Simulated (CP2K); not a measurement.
# SiHCl2O (SMILES [O][SiH](Cl)Cl) at UBLYP-D3(BJ)/DZVP-MOLOPT-SR-GTH (core potential)

Aim: the energy change on altering one bond length of SiHCl2O at UBLYP-D3(BJ)/DZVP-MOLOPT-SR-GTH (core potential), from 2 runs. 

The calculation is run with CP2K 2026.2.

3 further runs of the same task are left out: 2 that didn't finish, 1 set aside as unsound or not needed.

## 1. Starting point

The species is SiHCl2O (5 atoms), meant as a doublet with charge 0. As SMILES, `[O][SiH](Cl)Cl`. The coordinates come from a PBE0-D4/def2-TZVP relaxation.

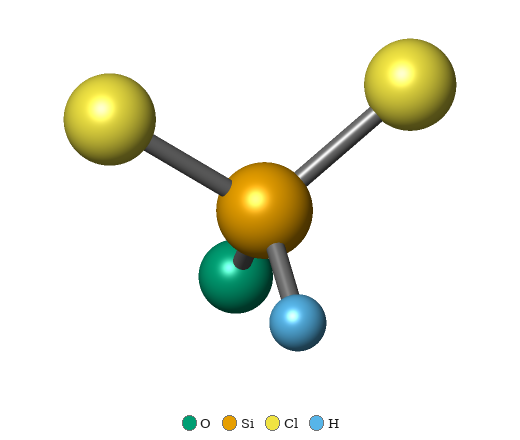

The structure, seen from a chosen angle (oxygen teal, silicon amber, chlorine yellow, hydrogen blue).

## 2. The energy at UBLYP-D3(BJ)/DZVP-MOLOPT-SR-GTH (core potential)

File molecule.xyz:

```xyz
5

O      0.092100    -0.719000     1.517100
Si     0.084300    -0.040000     0.014900
Cl    -0.523700     1.894600     0.060800
Cl    -1.112100    -1.056100    -1.269800
H      1.509200    -0.153100    -0.364300
```

File qs.inp:

```
&GLOBAL
  PROJECT qs
  RUN_TYPE ENERGY
  PRINT_LEVEL MEDIUM
&END GLOBAL
&FORCE_EVAL
  METHOD QUICKSTEP
  &DFT
    BASIS_SET_FILE_NAME BASIS_MOLOPT
    POTENTIAL_FILE_NAME GTH_POTENTIALS
    CHARGE 0
    MULTIPLICITY 2
    UKS T
    &QS
      METHOD GPW
      EPS_DEFAULT 1.0E-10
    &END QS
    &MGRID
      CUTOFF 400
      REL_CUTOFF 50
      NGRIDS 4
    &END MGRID
    &POISSON
      PERIODIC NONE
      POISSON_SOLVER MULTIPOLE
    &END POISSON
    &SCF
      SCF_GUESS ATOMIC
      EPS_SCF 1.0E-06
      MAX_SCF 50
      &OT ON
        MINIMIZER DIIS
        PRECONDITIONER FULL_ALL
      &END OT
      &OUTER_SCF
        EPS_SCF 1.0E-06
        MAX_SCF 8
      &END OUTER_SCF
    &END SCF
    &XC
      &XC_FUNCTIONAL BLYP
      &END XC_FUNCTIONAL
      &VDW_POTENTIAL
        POTENTIAL_TYPE PAIR_POTENTIAL
        &PAIR_POTENTIAL
          TYPE DFTD3(BJ)
          PARAMETER_FILE_NAME dftd3.dat
          REFERENCE_FUNCTIONAL BLYP
          R_CUTOFF 15
        &END PAIR_POTENTIAL
      &END VDW_POTENTIAL
    &END XC
    &PRINT
      &MOMENTS
        PERIODIC F
        REFERENCE COM
        MAX_MOMENT 1
      &END MOMENTS
      &MO_CUBES
        NLUMO 1
        NHOMO -1
        WRITE_CUBE F
      &END MO_CUBES
      &HIRSHFELD OFF
      &END HIRSHFELD
    &END PRINT
  &END DFT
  &SUBSYS
    &CELL
      ABC [angstrom] 9.6 10 9.8
      PERIODIC NONE
    &END CELL
    &TOPOLOGY
      COORD_FILE_NAME molecule.xyz
      COORD_FILE_FORMAT XYZ
      &CENTER_COORDINATES
      &END CENTER_COORDINATES
    &END TOPOLOGY
    &KIND O
      BASIS_SET DZVP-MOLOPT-SR-GTH-q6
      POTENTIAL GTH-BLYP-q6
    &END KIND
    &KIND Si
      BASIS_SET DZVP-MOLOPT-SR-GTH-q4
      POTENTIAL GTH-BLYP-q4
    &END KIND
    &KIND Cl
      BASIS_SET DZVP-MOLOPT-SR-GTH-q7
      POTENTIAL GTH-BLYP-q7
    &END KIND
    &KIND H
      BASIS_SET DZVP-MOLOPT-SR-GTH-q1
      POTENTIAL GTH-BLYP-q1
    &END KIND
  &END SUBSYS
&END FORCE_EVAL
```

On the command line:

```
OMP_NUM_THREADS=1 cp2k.psmp -i qs.inp > qs.out 2>&1
```

Standard output:

```text
CP2K| version string:                                       CP2K version 2026.2
[...]
 GLOBAL| Method name                                                        CP2K
[...]
 GLOBAL| Run type                                                         ENERGY
[...]
 DFT| Spin unrestricted (spin-polarized) Kohn-Sham calculation               UKS
 DFT| Multiplicity                                                             2
[...]
 DFT| Charge                                                                   0
[...]
 FUNCTIONAL| BECKE88:
 FUNCTIONAL| LYP:
[...]
 QS| Method:                                                                 GPW
[...]
 QS| Density cutoff [a.u.]:                                                200.0
[...]
 QS| Relative density cutoff [a.u.]:                                        25.0
[...]
                             - Atoms:                                          5
[...]
                             - Spherical basis functions:                     57
[...]
 Number of electrons:                                                         13
[...]
     1 OT DIIS     0.15E+00    1.3     0.10744707       -48.9049094541 -4.89E+01
[...]
    11 OT DIIS     0.15E+00    1.4     0.00000052       -50.4268197577 -8.09E-10
  *** SCF run converged in    11 steps ***
[...]
  Overlap energy of the core charge distribution:               0.00000001774491
  Self energy of the core charge distribution:               -120.81567027829084
  Core Hamiltonian energy:                                     30.08549131337067
  Hartree energy:                                              51.09486060898951
  Exchange-correlation energy:                                -10.77975810510051
  Dispersion energy:                                           -0.01174331437837
  Total energy:                                               -50.42681975766464
[...]
                     Mulliken Population Analysis
 #  Atom  Element  Kind  Atomic population (alpha,beta) Net charge  Spin moment
       1     O        1         3.573135     2.677803    -0.250938     0.895331
       2     Si       2         1.815287     1.817302     0.367411    -0.002015
       3     Cl       3         3.553850     3.533865    -0.087715     0.019985
       4     Cl       3         3.553229     3.538353    -0.091582     0.014876
       5     H        4         0.504499     0.432677     0.062824     0.071822
 # Total charge and spin       13.000000    12.000000    -0.000000     1.000000
[...]
  Dipole moment [Debye]
    X=  0.6167368E+00 Y=  0.4171512E+00 Z= -0.1101017E+01  Total=      1.3291421
[...]
 HOMO - LUMO gap [eV] :    0.849228
 ENERGY| Total FORCE_EVAL ( QS ) energy [hartree]            -50.426819757664639
[...]
```

It took 88 s on 1 thread of Arm Neoverse V2, shared host; peak memory 0.99 GiB.

## 3. The distorted shape

File mol.inp:

```
&GLOBAL
    PROJECT_NAME mol
    RUN_TYPE ENERGY
    PRINT_LEVEL MEDIUM
&END GLOBAL

&FORCE_EVAL
    METHOD QS
    &DFT
        BASIS_SET_FILE_NAME BASIS_MOLOPT
        POTENTIAL_FILE_NAME GTH_POTENTIALS
        MULTIPLICITY 2
        UNRESTRICTED_KOHN_SHAM T
        &QS
            METHOD GPW
            EPS_DEFAULT 1.0E-10
        &END QS
        ! plane-wave cutoff in Ry
        &MGRID
            CUTOFF 400
            REL_CUTOFF 50
            NGRIDS 4
        &END MGRID
        ! cluster boundary conditions
        &POISSON
            PERIODIC NONE
            POISSON_SOLVER MULTIPOLE
        &END POISSON
        ! SCF settings
        &SCF
            SCF_GUESS ATOMIC
            EPS_SCF 1.0E-06
            MAX_SCF 40
            &OT
                MINIMIZER CG
                PRECONDITIONER FULL_SINGLE_INVERSE
                LINESEARCH 3PNT
            &END OT
            &OUTER_SCF
                EPS_SCF 1.0E-06
                MAX_SCF 10
            &END OUTER_SCF
        &END SCF
        ! functional
        &XC
            &XC_FUNCTIONAL BLYP
            &END XC_FUNCTIONAL
            &VDW_POTENTIAL
                POTENTIAL_TYPE PAIR_POTENTIAL
                &PAIR_POTENTIAL
                    TYPE DFTD3(BJ)
                    PARAMETER_FILE_NAME dftd3.dat
                    REFERENCE_FUNCTIONAL BLYP
                    R_CUTOFF 15
                &END PAIR_POTENTIAL
            &END VDW_POTENTIAL
        &END XC
        ! extra output
        &PRINT
            &MOMENTS
                PERIODIC F
                REFERENCE COM
                MAX_MOMENT 1
            &END MOMENTS
            &MO_CUBES
                NLUMO 5
                NHOMO -1
                WRITE_CUBE F
            &END MO_CUBES
            &HIRSHFELD OFF
            &END HIRSHFELD
        &END PRINT
    &END DFT
    &SUBSYS
        &CELL
            ABC 9.6 10.9 9.8
            PERIODIC NONE
        &END CELL
        &COORD
            O      0.396095    -1.686285     1.494150
            Si     0.388295    -1.007285    -0.008050
            Cl    -0.523700     1.894600     0.060800
            Cl    -0.808105    -2.023385    -1.292750
            H      1.813195    -1.120385    -0.387250
        &END COORD
        &TOPOLOGY
            &CENTER_COORDINATES
            &END CENTER_COORDINATES
        &END TOPOLOGY
        &KIND O
            BASIS_SET DZVP-MOLOPT-SR-GTH-q6
            POTENTIAL GTH-BLYP-q6
        &END KIND
        &KIND Si
            BASIS_SET DZVP-MOLOPT-SR-GTH-q4
            POTENTIAL GTH-BLYP-q4
        &END KIND
        &KIND Cl
            BASIS_SET DZVP-MOLOPT-SR-GTH-q7
            POTENTIAL GTH-BLYP-q7
        &END KIND
        &KIND H
            BASIS_SET DZVP-MOLOPT-SR-GTH-q1
            POTENTIAL GTH-BLYP-q1
        &END KIND
    &END SUBSYS
&END FORCE_EVAL
```

On the command line:

```
OMP_NUM_THREADS=1 cp2k.psmp -i mol.inp -o mol.out
```

Standard output:

```text
CP2K| version string:                                       CP2K version 2026.2
[...]
 GLOBAL| Method name                                                        CP2K
[...]
 GLOBAL| Run type                                                         ENERGY
[...]
 DFT| Spin unrestricted (spin-polarized) Kohn-Sham calculation               UKS
 DFT| Multiplicity                                                             2
[...]
 DFT| Charge                                                                   0
[...]
 FUNCTIONAL| BECKE88:
 FUNCTIONAL| LYP:
[...]
 QS| Method:                                                                 GPW
[...]
 QS| Density cutoff [a.u.]:                                                200.0
[...]
 QS| Relative density cutoff [a.u.]:                                        25.0
[...]
                             - Atoms:                                          5
[...]
                             - Spherical basis functions:                     57
[...]
 Number of electrons:                                                         13
[...]
     1 OT CG       0.64E-01    1.4     0.08243478       -48.8039281559 -4.88E+01
[...]
    21 OT CG       0.17E+00    1.5     0.00000095       -50.3505995749 -2.45E-10
  *** SCF run converged in    21 steps ***
[...]
  Overlap energy of the core charge distribution:               0.00000001639558
  Self energy of the core charge distribution:               -120.81567027829084
  Core Hamiltonian energy:                                     29.74354804274780
  Hartree energy:                                              51.36466242280745
  Exchange-correlation energy:                                -10.63245122008048
  Dispersion energy:                                           -0.01068855851011
  Total energy:                                               -50.35059957493058
[...]
                     Mulliken Population Analysis
 #  Atom  Element  Kind  Atomic population (alpha,beta) Net charge  Spin moment
       1     O        1         3.456278     2.857489    -0.313767     0.598789
       2     Si       2         1.720282     1.790207     0.489512    -0.069925
       3     Cl       3         3.827592     3.385735    -0.213326     0.441857
       4     Cl       3         3.517562     3.517548    -0.035110     0.000015
       5     H        4         0.478287     0.449021     0.072692     0.029265
 # Total charge and spin       13.000000    12.000000     0.000000     1.000000
[...]
  Dipole moment [Debye]
    X=  0.1026743E+01 Y= -0.1261002E+01 Z= -0.2183750E+01  Total=      2.7226996
[...]
 HOMO - LUMO gap [eV] :    0.075140
 ENERGY| Total FORCE_EVAL ( QS ) energy [hartree]            -50.350599574930584
[...]
```

Run time: 5 min. Hardware: 1 thread of Arm Neoverse V2, shared host; peak memory 1.1 GiB.

## 4. What came out

At UBLYP-D3(BJ)/DZVP-MOLOPT-SR-GTH (core potential):

```
                                                           quantity          value
                                          first shape: total energy   -50.42682 Eh
                                         first shape: dipole moment         1.33 D
                    first shape: HOMO energy (highest over α and β)       -7.53 eV
                     first shape: LUMO energy (lowest over α and β)       -6.69 eV
                                     first shape: dispersion energy  -30.83 kJ/mol
                                                  first shape: ⟨S²⟩          0.753
                                      distorted shape: total energy   -50.35060 Eh
                                     distorted shape: dipole moment         2.72 D
                distorted shape: HOMO energy (highest over α and β)       -7.16 eV
                 distorted shape: LUMO energy (lowest over α and β)       -7.09 eV
                                 distorted shape: dispersion energy  -28.06 kJ/mol
                                              distorted shape: ⟨S²⟩          0.770
energy change with the Si2–Cl3 bond stretched from 2.028 to 3.043 Å       2.074 eV
```

What this shows: With the Si2–Cl3 bond stretched from 2.028 to 3.043 Å the energy rises by 2.07 eV (200 kJ/mol). The first shape isn't relaxed at this level, so the change isn't measured from a minimum.
